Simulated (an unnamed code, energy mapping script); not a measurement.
**EuS in the rock-salt structure: J from the energies of magnetic orders**

Aim: the exchange couplings of EuS in the rock-salt structure from the energies of a few collinear orders, and the ordering temperature that they give.

Calculated with the unnamed code; HSE06; plane waves, collinear spin, no spin–orbit coupling.

## (1) The structure

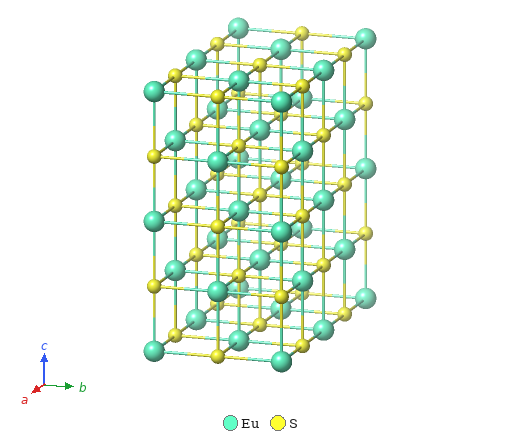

The cell as given, slightly off an axis (europium green, sulfur yellow). 2×1×2 cells are drawn. This picture shows the conventional cell, with its axes. Some periodic images of atoms are drawn too.

Structure file:

```cif
data_structure
_symmetry_space_group_name_H-M 'Fm-3m'
_symmetry_Int_Tables_number 225
_cell_length_a 5.9831
_cell_length_b 5.9831
_cell_length_c 5.9831
_cell_angle_alpha 90.000
_cell_angle_beta 90.000
_cell_angle_gamma 90.000
_cell_volume 214.18
loop_
_atom_site_label
_atom_site_type_symbol
_atom_site_symmetry_multiplicity
_atom_site_Wyckoff_symbol
_atom_site_fract_x
_atom_site_fract_y
_atom_site_fract_z
_atom_site_occupancy
Eu1 Eu 4 a 0.00000 0.00000 0.00000 1
S1 S 4 b 0.50000 0.00000 0.00000 1
```

This cell was built for the study (rocksalt prototype, lattice guessed from radii), not taken from an experiment; the compound need not form in this structure.

The cell was relaxed beforehand in the unnamed code under PBE with U = 4.8 eV on Eu f, ortho-atomic projectors, from parallel moments.

A hybrid functional removes part of the self-interaction of all shells with no element-specific parameter, at many times the cost.

## (2) Parallel start in cell A (4 atoms)

Each cell gets its own parallel run on the same mesh, so that most of the mesh error cancels in the differences.

Input file input.yaml:

```yaml
crystal:
  lattice:
    - [0.0, -2.991571487, -2.991571487]
    - [0.0, 2.991571487, -2.991571487]
    - [5.983142974, 0.0, 0.0]
  atoms:
    - { symbol: Eu, position: [0.5, 0.5, 0.5], spin: 7.0 }
    - { symbol: Eu, position: [0.0, 0.0, 0.0], spin: 7.0 }
    - { symbol: S, position: [0.5, 0.5, 0.0] }
    - { symbol: S, position: [0.0, 0.0, 0.5] }
magnetization:
  spin_polarized: true
kpoints:
  mp_grid: { grid: [4, 4, 3] }
hamiltonian:
  xc: hse06
scf:
  occupations: { method: fermi_dirac, width: 0.05 }
output:
  eigenvalues: true
```

Command:

```bash
> dft run input.yaml --threads 4 --pin off --max-ram 8192MiB --backend cpu --events-out ev --progress --plain --runs-dir out
```

Numbers of over 12 decimals in the logs are rounded to 6 here.

What it wrote:

```text
Engine: dft, aarch64-unknown-linux-gnu
Pseudopotentials: kind: paw
Pseudopotential: Eu, paw, valence charge 17, recommended cutoff 420 eV (normal), Eu.paw
Pseudopotential: S, paw, valence charge 6, recommended cutoff 420 eV (normal), S.paw
Functional definition: HSE06
  parameter a = 0.25
  parameter omega = 0.11/bohr
  exchange = pbe_x - a*pbe_x_sr(omega) + a*exact_x_sr(omega)
  correlation = pbe_c
Crystal: 4 atoms, lattice volume = 107.092 Å³
Basis set: ecut = 420 eV, 2071 PW (Γ)
Bands: 36, of which v1, the nominal top of the filled ones, is band 23 counted from 1 (22 counted from 0)
Symmetry: 32 space group operations
Space group: Fm-3m (ITA 225), of the structure as read, at distance tolerance 4.7e-5 Å
Magnetic group: BNS 225.116 (UNI 1618), of the structure as read, at distance tolerance 4.7e-5 Å
k-points: 12 of 48
Non-local potential: Eu, projectors of the file, l = 0: 3, l = 1: 2, l = 2: 2, l = 3: 3
Non-local potential: S, projectors of the file, l = 0: 2, l = 1: 2, l = 2: 2
PAW form: soft (Blöchl's): semilocal exchange-correlation on the pseudo side does not see the compensation charge
PAW frozen core: Eu, regenerated for the run's functional, and the local potential with it (the file was generated under x = pbe(κ = 0.804, μ = 0.219515), c = pbe(β = 0.066725))
PAW frozen core: S, regenerated for the run's functional, and the local potential with it (the file was generated under x = pbe(κ = 0.804, μ = 0.219515), c = pbe(β = 0.066725))
PAW one-centre angular grid: Eu, 590 points (default); XC on 96 Gauss nodes
PAW one-centre angular grid: S, 110 points (default); XC on 64 Gauss nodes
Initial density: superposition of atomic densities (chi_scale 0.1, normalization cell)
Starting moments: Σ|m| = 14 μB on 2 of 4 sites
Initial wavefunctions: pseudopotential atomic-orbital guess
Functional: x = pbe(κ = 0.804, μ = 0.219515), c = pbe(β = 0.066725), warm-up for x = pbe(κ = 0.804, μ = 0.219515) + 0.25 (exact − pbe) at short range (hse, ω = 0.207870 Å⁻¹), c = pbe(β = 0.066725); HSE06 as pw.x's `hse` composes it (authors' and Libxc's form: `xc: wpbeh`)
iter 1 solved again at ethr=1.33e-2 eV; its pass at ethr=1.00e-1 eV (dr2=6.12e0 eV) is discarded
SCF iter   1: F=—  HF=-19341.761471 eV  |F-HF|=—  |Δ(HF+E_count)|=         —  Δρ=2.81e-1 (↑2.81e-1 ↓2.11e-1)  dr2=6.04e0  dr2_m=5.89e1  M=14.000 μB ∫|m|=14.485 μB  β_m=1.00  ethr=1.33e-2  ⟨swp⟩=2.5  Hψ=3866  notcnv=0
preconditioner: auto → none  [insulator: Δε(μ)=0.451 eV  Ē_g=10.604 eV  σ=0.050 eV  W_gap=0.98  n_scr=28 (ndim 8)  ℏωp=23.3 eV  f_vac=0.000  D(μ)=0.03/eV (n_scr^D=0)]
SCF iter   2: F=—  HF=-19328.513887 eV  |F-HF|=—  |Δ(HF+E_count)|=    1.32e1  Δρ=2.35e-2 (↑1.08e-2 ↓2.35e-2)  dr2=1.12e0  dr2_m=9.03e-2  M=13.778 μB ∫|m|=14.068 μB  β_m=0.30  ethr=1.31e-2  ⟨swp⟩=5.0  Hψ=2651  notcnv=0  defer=1
preconditioner: auto → Kerker (q_TF=auto, 2.370 Å⁻¹)  [metal: Δε(μ)=0.084 eV  Ē_g=10.879 eV  σ=0.050 eV  W_gap=0.40  n_scr=28 (ndim 8)  ℏωp=23.3 eV  f_vac=0.000  D(μ)=4.80/eV (n_scr^D=36)]
spin=Collinear: Kerker preconditioning applied to the charge; magnetization (m = ρ↑ − ρ↓) channel mixes plain (no charge-response kernel on spin).
SCF iter   3: F=—  HF=-19335.447703 eV  |F-HF|=—  |Δ(HF+E_count)|=    6.93e0  Δρ=3.48e-2 (↑3.48e-2 ↓1.24e-2)  dr2=7.69e-1  dr2_m=4.74e-1  M=13.997 μB ∫|m|=14.301 μB  β_m=1.00  ethr=2.43e-3  ⟨swp⟩=4.5  Hψ=2207  notcnv=0  defer=5
SCF iter   4: F=—  HF=-19340.405467 eV  |F-HF|=—  |Δ(HF+E_count)|=    4.96e0  Δρ=2.82e-2 (↑2.82e-2 ↓4.07e-3)  dr2=6.87e-1  dr2_m=2.25e-1  M=13.784 μB ∫|m|=14.019 μB  β_m=0.30  ethr=1.67e-3  ⟨swp⟩=5.5  Hψ=2847  notcnv=0  defer=4
SCF iter   5: F=—  HF=-19343.044871 eV  |F-HF|=—  |Δ(HF+E_count)|=    2.64e0  Δρ=1.25e-2 (↑1.25e-2 ↓5.56e-3)  dr2=2.44e-1  dr2_m=2.23e-2  M=13.987 μB ∫|m|=14.256 μB  β_m=1.00  ethr=1.49e-3  ⟨swp⟩=5.2  Hψ=2467  notcnv=0
SCF iter   6: F=—  HF=-19344.553543 eV  |F-HF|=—  |Δ(HF+E_count)|=    1.51e0  Δρ=1.10e-2 (↑1.10e-2 ↓3.73e-3)  dr2=1.78e-1  dr2_m=1.78e-2  M=13.986 μB ∫|m|=14.249 μB  β_m=1.00  ethr=5.30e-4  ⟨swp⟩=3.9  Hψ=2013  notcnv=0
iter 7 solved again at ethr=1.08e-5 eV; its pass at ethr=3.87e-4 eV (dr2=4.96e-3 eV) is discarded
SCF iter   7: F=—  HF=-19345.252568 eV  |F-HF|=—  |Δ(HF+E_count)|=   6.99e-1  Δρ=1.87e-3 (↑8.48e-4 ↓1.87e-3)  dr2=2.06e-3  dr2_m=1.35e-3  M=13.898 μB ∫|m|=14.155 μB  β_m=0.30  ethr=1.08e-5  ⟨swp⟩=3.8  Hψ=4162  notcnv=0  defer=2
eigensolver tolerance schedule: the retry pair's looser diagonalisation over-reported the residual by 1.40 of it (diagonalisation noise at 1.50 of the residual, at the tolerance the schedule requests for it); recorded, not acted on — ethr = c·dr2/N_el stays at c = 1.0e-1
SCF iter   8: F=—  HF=-19345.523697 eV  |F-HF|=—  |Δ(HF+E_count)|=   2.71e-1  Δρ=1.91e-3 (↑1.91e-3 ↓1.67e-3)  dr2=3.12e-4  dr2_m=3.08e-3  M=13.889 μB ∫|m|=14.145 μB  β_m=0.30  ethr=4.48e-6  ⟨swp⟩=4.3  Hψ=2423  notcnv=0  defer=1
[...]
spin-set hold released at iteration 8 (site moments contracting): the magnetisation degrees of freedom join the quasi-Newton model from the next iteration; the mixer history was flushed
[...]
SCF 1 converged in 18 iterations: F = -19345.776551 eV  dr2 = 4.18e-10
[...]
SCF 2 stopped early in 7 iterations: F = -19351.936582 eV  dr2 = 1.29e-5
  greatest PAW one-centre occupation: 0.995 electrons in one spin orbital (limit 2), on the Eu atom at site 1 (counted from 0), in its partial waves of l = 0
hybrid outer 1: dexx = +1.002e-1 eV, tail = 2.24e-3 eV
Exchange kernel: α = 0.2500, screened, ω = 0.2079 Å⁻¹, Wigner–Seitz truncation, v(0) = 1040.1696 eV·Å³, q-mesh 4×4×3, nearest image of the exchange supercell L = 16.92 Å, pair-density grid 24×24×30, without the augmentation charges, whose exchange is taken in its separable form by FFT convolution over the k-point mesh (sized by the pseudopotential files, 30×30×40 at the most), smooth part of the exact exchange by density-matrix convolution
Frozen-core exchange: fock
SCF iter   1: F=—  HF=-19351.936121 eV  |F-HF|=—  |Δ(HF+E_count)|=         —  Δρ=1.62e-4 (↑1.62e-4 ↓5.39e-5)  dr2=2.37e-5  dr2_m=3.27e-6  M=14.000 μB ∫|m|=14.235 μB  β_m=0.30  ethr=2.44e-5  ⟨swp⟩=5.0  Hψ=2098  notcnv=2
preconditioner: auto → none  [insulator: Δε(μ)=0.769 eV  Ē_g=14.587 eV  σ=0.050 eV  W_gap=1.00  n_scr=28 (ndim 8)  ℏωp=23.3 eV  f_vac=0.000  D(μ)=0.00/eV (n_scr^D=0)]
SCF iter   2: F=—  HF=-19351.936206 eV  |F-HF|=—  |Δ(HF+E_count)|=   8.55e-5  Δρ=1.66e-4 (↑1.66e-4 ↓3.90e-5)  dr2=2.57e-5  dr2_m=4.32e-6  M=14.000 μB ∫|m|=14.238 μB  β_m=0.30  ethr=4.51e-8  ⟨swp⟩=5.6  Hψ=2676  notcnv=0  defer=8
SCF iter   3: F=—  HF=-19351.936215 eV  |F-HF|=—  |Δ(HF+E_count)|=   9.28e-6  Δρ=1.12e-4 (↑1.12e-4 ↓2.33e-5)  dr2=9.68e-6  dr2_m=2.25e-6  M=14.000 μB ∫|m|=14.238 μB  β_m=0.53  ethr=4.51e-8  ⟨swp⟩=4.5  Hψ=1720  notcnv=0  defer=27
iter 4 solved again at ethr=2.02e-9 eV; its pass at ethr=2.07e-8 eV (dr2=9.27e-7 eV) is discarded
SCF iter   4: F=—  HF=-19351.936213 eV  |F-HF|=—  |Δ(HF+E_count)|=   2.29e-6  Δρ=3.96e-5 (↑3.96e-5 ↓1.54e-5)  dr2=8.68e-7  dr2_m=4.22e-7  M=14.000 μB ∫|m|=14.239 μB  β_m=0.60  ethr=2.02e-9  ⟨swp⟩=5.1  Hψ=4096  notcnv=0  defer=14
eigensolver tolerance schedule: the retry pair's looser diagonalisation over-reported the residual by 0.16 of it (diagonalisation noise at 0.18 of the residual, at the tolerance the schedule requests for it); recorded, not acted on — ethr = c·dr2/N_el stays at c = 1.0e-1
SCF iter   5: F=—  HF=-19351.936213 eV  |F-HF|=—  |Δ(HF+E_count)|=   1.60e-7  Δρ=1.18e-5 (↑1.18e-5 ↓8.47e-6)  dr2=2.39e-7  dr2_m=3.16e-8  M=14.000 μB ∫|m|=14.240 μB  β_m=0.61  ethr=1.73e-9  ⟨swp⟩=5.8  Hψ=2664  notcnv=0  defer=5
SCF iter   6: F=-19351.936213 eV  HF=-19351.936213 eV  |F-HF|=3.30e-9  |Δ(HF+E_count)|=   3.49e-8  Δρ=2.96e-6 (↑2.96e-6 ↓2.81e-6)  dr2=6.80e-9  dr2_m=6.24e-9  M=14.000 μB ∫|m|=14.240 μB  ethr=4.59e-10  ⟨swp⟩=5.2  Hψ=2180  notcnv=1  defer=47
SCF 3 converged in 6 iterations: F = -19351.936213 eV  dr2 = 6.80e-9
hybrid outer 2: dexx = +6.932e-5 eV, tail = 1.50e-6 eV, Δε = 2.69e-2 eV (about 1.32e-3 eV left of the loop's levels)
Exchange kernel: α = 0.2500, screened, ω = 0.2079 Å⁻¹, Wigner–Seitz truncation, v(0) = 1040.1696 eV·Å³, q-mesh 4×4×3, nearest image of the exchange supercell L = 16.92 Å, pair-density grid 24×24×30, without the augmentation charges, whose exchange is taken in its separable form by FFT convolution over the k-point mesh (sized by the pseudopotential files, 30×30×40 at the most), smooth part of the exact exchange by density-matrix convolution
Frozen-core exchange: fock
SCF iter   1: F=—  HF=-19351.936199 eV  |F-HF|=—  |Δ(HF+E_count)|=         —  Δρ=8.00e-6 (↑8.00e-6 ↓2.59e-6)  dr2=1.34e-7  dr2_m=1.43e-8  M=14.000 μB ∫|m|=14.239 μB  β_m=0.30  ethr=1.63e-8  ⟨swp⟩=8.2  Hψ=2552  notcnv=1
preconditioner: auto → none  [insulator: Δε(μ)=0.772 eV  Ē_g=14.571 eV  σ=0.050 eV  W_gap=1.00  n_scr=28 (ndim 8)  ℏωp=23.3 eV  f_vac=0.000  D(μ)=0.00/eV (n_scr^D=0)]
SCF iter   2: F=-19351.936200 eV  HF=-19351.936200 eV  |F-HF|=3.18e-8  |Δ(HF+E_count)|=   6.61e-7  Δρ=7.35e-6 (↑7.35e-6 ↓1.30e-6)  dr2=6.11e-8  dr2_m=1.28e-8  M=14.000 μB ∫|m|=14.239 μB  ethr=1.73e-10  ⟨swp⟩=5.8  Hψ=2169  notcnv=0  defer=31
SCF 4 converged in 2 iterations: F = -19351.936200 eV  dr2 = 6.11e-8
hybrid outer 3: dexx = +6.793e-7 eV, tail = 2.28e-7 eV, Δε = 4.19e-4 eV (about 9.89e-5 eV left of the loop's levels)
this state was not tested for a lower state beside it, because the functional holds exact exchange (a hybrid, or Hartree-Fock), whose exchange loop this test does not read (fock_operator); the stability check (scf.self_checks: high) cannot read this state: a pseudopotential is PAW: the check reads norm-conserving sets alone
hybrid SCF converged: 3 outer / 15 inner (+18 warm-up), last move |dexx| = 6.79e-7 eV, tail = 2.28e-7 eV
Magnetization: 14.0000 μB (30.0000 up, 16.0000 down)
Absolute magnetization: 14.2391 μB (∫|ρ↑−ρ↓|, with the PAW one-centre terms)
Spin contamination: 0.0172 ħ² per cell (⟨S²⟩ above its minimum at these occupations)
Per-site moments (μB) at R_I (Å): [(6.893470, 1.234023), (6.893470, 1.234023), (-0.056863, 1.234023), (-0.056863, 1.234023)]
Free energy (F): -19351.936200 eV
Frozen-core exchange: fock
Harris-Foulkes:  -19351.936200 eV  (|F-HF|=3.18e-8)
Internal energy: -19351.936174 eV  (E = F + TS)
E sigma→0 (E₀):  -19351.936187 eV
Entropy (-TS):   -0.000025 eV (-0.006 meV/atom)
Fermi energy:    9.400750 eV
--- Per-component energies (eV) ---
  E_band       = -78.339053
  E_kinetic    = 908.746022
  E_local      = -4364.972403  (includes V_loc(G=0)·N_el)
  E_nonlocal   = 1024.208588
  E_hartree    = 1740.754590
  E_xc         = -439.246245
  E_vxc        = -462.215328  (∫ρ·V_xc dr)
  E_exx        = -127.532027  (= α·E_x^exact, valence–valence)
  E_paw        = -13973.075358  (= ΣΔE_a)
  E_vpaw       = -410.543896  (= ΣTr[D̂ρ^β])
  E_aug_tail   = 0.000003  (compensation charges beyond the density's cutoff)
  E_ewald      = -4121.202996
  E_core_change = 0.383653  (= ΣΔE_core)
  E_smearing   = -0.000025  (= −TS)
  E_closure    = -0.000000  (closes the sum)
  Σ components = -19351.936200   (vs F -19351.936200, Δ=0.00e0)
--- Band table (eV; the first three rows and the last of 24) ---
  k-point 0 ↑: bands = [... 19 lower, 8.4410, 8.4410, 8.4812, 8.4974, 8.4974, 8.4997, 8.7638, 8.7638, ... 9 higher]
  k-point 1 ↑: bands = [... 19 lower, 8.4339, 8.4339, 8.4558, 8.4634, 8.4634, 8.4714, 8.6178, 8.7656, ... 9 higher]
  k-point 2 ↑: bands = [... 19 lower, 8.4368, 8.4402, 8.4498, 8.4548, 8.4635, 8.4837, 8.4895, 8.5937, ... 9 higher]
  k-point 11 ↓: bands = [... 19 lower, 14.5149, 15.0265, 15.0265, 16.0471, 16.0471, 17.1773, 17.1773, 17.1815, ... 9 higher]
```

The job ended after 47 s (4 threads of Arm Neoverse V1, shared host; peak memory 1.4 GiB).

The column dr2 measures how far the density is from self-consistency, as an energy; F and HF (Harris–Foulkes) agree once it is small.

Spin moment in the sphere by atom:

```csv
atom,spin moment in the sphere (μB)
Eu1,6.89
Eu2,6.89
S3,-0.06
S4,-0.06
```

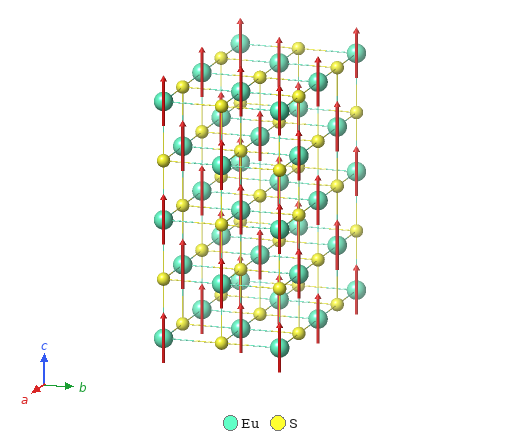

Spin moment in the sphere as arrows, the longest 6.89 μB. Up and down stand for the sign. Arrows give size and sign along the axis of quantisation, drawn up and down the page. 2×1×2 conventional cells are drawn. Some periodic images of atoms are drawn too.

The run ends ferromagnetic.

## (3) Run 2 (compensated +−; cell A, 4 atoms)

This order reverses 8 of the 12 neighbours at 4.23 Å and 0 of the 6 neighbours at 5.98 Å, counted for an average magnetic atom.

input.yaml, as its differences from that of step 2:

```diff
@@ -7,3 +7,3 @@
     - { symbol: Eu, position: [0.5, 0.5, 0.5], spin: 7.0 }
-    - { symbol: Eu, position: [0.0, 0.0, 0.0], spin: 7.0 }
+    - { symbol: Eu, position: [0.0, 0.0, 0.0], spin: -7.0 }
     - { symbol: S, position: [0.5, 0.5, 0.0] }
```

What it wrote:

```text
[...]
Crystal: 4 atoms, lattice volume = 107.092 Å³
Basis set: ecut = 420 eV, 2071 PW (Γ)
Bands: 36, of which v1, the nominal top of the filled ones, is band 23 counted from 1 (22 counted from 0)
Symmetry: 16 space group operations
[...]
k-points: 12 of 48
[...]
Starting moments: Σ|m| = 14 μB on 2 of 4 sites
Starting magnetic order: antiferromagnet; a translation exchanges its spin sublattices: spin-degenerate at every k-point
[...]
the translation (0.5, 0.5, 0.5) carries every atom to within crystal.symmetry.tolerance of an atom of its element with the starting moment reversed, but both spin channels are solved: under a hybrid functional one channel is solved only on norm-conserving pseudopotentials (hamiltonian.pseudopotentials.kind)
[...]
SCF iter  24: F=-19345.733994 eV  HF=-19345.733994 eV  |F-HF|=4.73e-11  |Δ(HF+E_count)|=  5.82e-11  Δρ=1.62e-7 (↑1.62e-7 ↓1.25e-7)  dr2=4.65e-11  dr2_m=8.59e-12  M=0.000 μB ∫|m|=13.847 μB  ethr=5.96e-12  ⟨swp⟩=3.0  Hψ=1466  notcnv=0
SCF 1 converged in 24 iterations: F = -19345.733994 eV  dr2 = 4.65e-11
[...]
Frozen-core exchange: fock
[...]
SCF 2 stopped early in 7 iterations: F = -19351.920890 eV  dr2 = 1.63e-5
[...]
hybrid outer 1: dexx = +9.278e-2 eV, tail = 1.92e-3 eV
[...]
Frozen-core exchange: fock
[...]
SCF 3 converged in 5 iterations: F = -19351.922173 eV  dr2 = 1.76e-8
[...]
Frozen-core exchange: fock
[...]
SCF 4 converged in 2 iterations: F = -19351.922177 eV  dr2 = 1.19e-8
[...]
Magnetization: -0.0000 μB (23.0000 up, 23.0000 down)
Absolute magnetization: 14.0773 μB (∫|ρ↑−ρ↓|, with the PAW one-centre terms)
[...]
Per-site moments (μB) at R_I (Å): [(6.887286, 1.234023), (-6.887286, 1.234023), (0.019618, 1.234023), (-0.019619, 1.234023)]
Free energy (F): -19351.922177 eV
Frozen-core exchange: fock
[...]
Internal energy: -19351.922176 eV  (E = F + TS)
E sigma→0 (E₀):  -19351.922176 eV
Entropy (-TS):   -0.000001 eV (-0.000 meV/atom)
Fermi energy:    9.470703 eV
[...]
--- Band table (eV; the first three rows and the last of 24) ---
  k-point 0 ↑: bands = [... 19 lower, 8.5448, 8.7557, 8.8659, 8.8659, 10.0449, 11.6945, 12.1926, 12.1926, ... 9 higher]
  k-point 1 ↑: bands = [... 19 lower, 8.4851, 8.5601, 8.8226, 8.8226, 10.3991, 11.5877, 12.4835, 13.2337, ... 9 higher]
  k-point 2 ↑: bands = [... 19 lower, 8.5340, 8.5768, 8.6186, 8.6348, 11.5360, 12.2291, 12.6406, 12.7552, ... 9 higher]
  k-point 11 ↓: bands = [... 19 lower, 8.4849, 8.5055, 8.5260, 8.5739, 11.4615, 11.4615, 14.3515, 14.3515, ... 9 higher]
```

It took 52 s on 4 threads; peak memory 1.4 GiB; 3 min of CPU time.

Spin moment in the sphere by atom:

```csv
atom,spin moment in the sphere (μB)
Eu1,6.89
Eu2,-6.89
S3,0.02
S4,-0.02
```

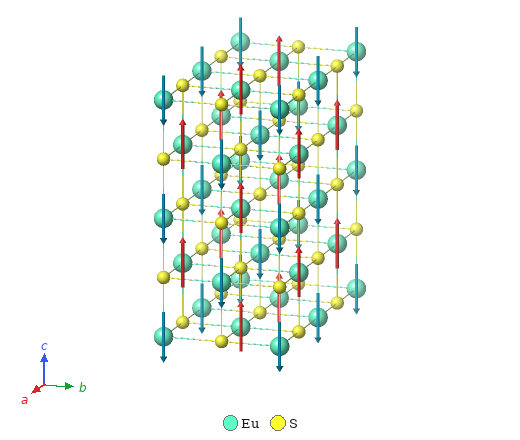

Spin moment in the sphere as arrows, the longest 6.89 μB. Up and down stand for the sign. Arrows give size and sign along the axis of quantisation, drawn up and down the page. The two directions have two colours. 2×1×2 conventional cells are drawn. Some periodic images of atoms are drawn too.

The run ends antiferromagnetic, 7.01 meV a magnetic atom above the parallel order of its cell.

(Part 1 of 2 ends here.)

[Logs and program files are shortened in this print: banners, set-up blocks, solver, clock and traceback lines can be left out without a mark of their own.]

[Logs are printed without paths, hosts, clocks, repeated set-up lines and the standing remarks that a program may print on its own settings, such as how far it seeks lower states.]

[Hosts, paths, dates, database ids (printed as entryN), source tags and the programs' standing remarks are cut or masked in the printed files.]

[Where a cell is said to come from a database of computed structures, the database is the Materials Project.]
